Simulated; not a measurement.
# BSe3: a trial structure relaxed

Aim: relax BSe3 from this start, A15 type (Pm-3n, No. 223), and see where it ends.

Computed with an electronic-structure code (DFT PBE, scalar-relativistic, plane waves, PAW, unless a step's input says otherwise).

## Step 1: Starting point

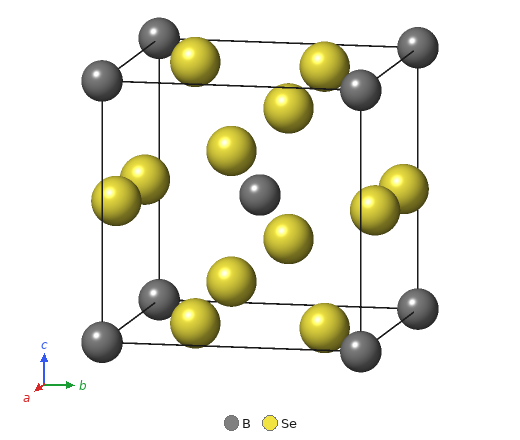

Start, viewed slightly off an axis; boron grey, selenium yellow. Atoms on the faces are drawn again on the opposite ones.

As a file:

```xyz
8
Lattice="5.6027 0.0000 0.0000 0.0000 5.6027 0.0000 0.0000 0.0000 5.6027" Properties=species:S:1:pos:R:3 pbc="T T T"
B     0.0000    0.0000    0.0000
B     2.8014    2.8014    2.8014
Se    0.0000    2.8014    1.4007
Se    0.0000    2.8014    4.2020
Se    1.4007    0.0000    2.8014
Se    4.2020    0.0000    2.8014
Se    2.8014    4.2020    0.0000
Se    2.8014    1.4007    0.0000
```

## Step 2: Probe: one point at the start

input.yaml

```yaml
crystal:
  lattice:
    - [5.6027276356, 0.0, 0.0]
    - [0.0, 5.6027276356, 0.0]
    - [0.0, 0.0, 5.6027276356]
  atoms:
    - { symbol: B, position: [0.0, 0.0, 0.0] }
    - { symbol: B, position: [0.5, 0.5, 0.5] }
    - { symbol: Se, position: [0.0, 0.5, 0.25] }
    - { symbol: Se, position: [0.0, 0.5, 0.75] }
    - { symbol: Se, position: [0.25, 0.0, 0.5] }
    - { symbol: Se, position: [0.75, 0.0, 0.5] }
    - { symbol: Se, position: [0.5, 0.75, 0.0] }
    - { symbol: Se, position: [0.5, 0.25, 0.0] }
basis:
  ecutwfc: 420
kpoints:
  mp_grid: { grid: [4, 4, 4] }
hamiltonian:
  xc: pbe
scf:
  occupations: { method: gaussian, width: 0.1 }
  lower_state_search: "off"
output:
  forces: true
  stress: true
  eigenvalues: true
```

Started as:

```sh
> dft run input.yaml --threads 1 --pin off --max-ram 2560MiB --backend cpu --events-out ev --progress --plain --runs-dir out
```

Log, shortened:

```text
Warning: RAYON_NUM_THREADS=1 ignored (pool sized by the plan → 1); use --threads N
[...]
Pseudopotentials: kind: paw
Pseudopotential: B, paw, valence charge 3, recommended cutoff 420 eV (normal), B.paw
Pseudopotential: Se, paw, valence charge 16, recommended cutoff 420 eV (normal), Se.paw
Functional definition: PBE
[...]
Crystal: 8 atoms, lattice volume = 175.873 Å³
Basis set: ecut = 420 eV, 3407 PW (Γ), exchange–correlation on 80×80×80 points (8 copies of the dense FFT grid, shifted against one another)
Bands: 62, of which v1, the nominal top of the filled ones, is band 51 counted from 1 (50 counted from 0)
Symmetry: 48 space group operations
Space group: Pm-3n (ITA 223), of the structure as read, at distance tolerance 5.6e-5 Å
[...]
Entropy (-TS):   -0.045492 eV (-5.687 meV/atom)
Fermi energy:    7.294091 eV
[...]
--- Forces (eV/Å), atoms counted from 1 ---
  atom   1  B      0.00000000     0.00000000    -0.00000000
  atom   2  B      0.00000000     0.00000000     0.00000000
  atom   3  Se    -0.00000000     0.00000000    -0.00000000
  atom   4  Se     0.00000000    -0.00000000    -0.00000000
  atom   5  Se     0.00000000    -0.00000000     0.00000000
  atom   6  Se     0.00000000     0.00000000     0.00000000
  atom   7  Se     0.00000000    -0.00000000     0.00000000
  atom   8  Se    -0.00000000     0.00000000    -0.00000000
[...]
--- Stress (GPa, compression-positive) ---
       -7.168063       0.000000       0.000000
       -0.000000      -7.168063       0.000000
        0.000000       0.000000      -7.168063
  P = ⅓ Tr σ = -7.1681 GPa (-71.681 kbar)
--- Band table (eV; the first three rows and the last of 10) ---
[...]
```

It took 5.9 s on 1 thread of Arm Neoverse V1, shared host; peak memory 0.42 GiB.

Read-out: pressure -7.2 GPa, largest force 0.00 eV/Å, gap on this mesh none (metal). With stress or forces this large, a rough relaxation on a coarse mesh goes ahead of the careful one.

(Part 1 of 3 ends here.)
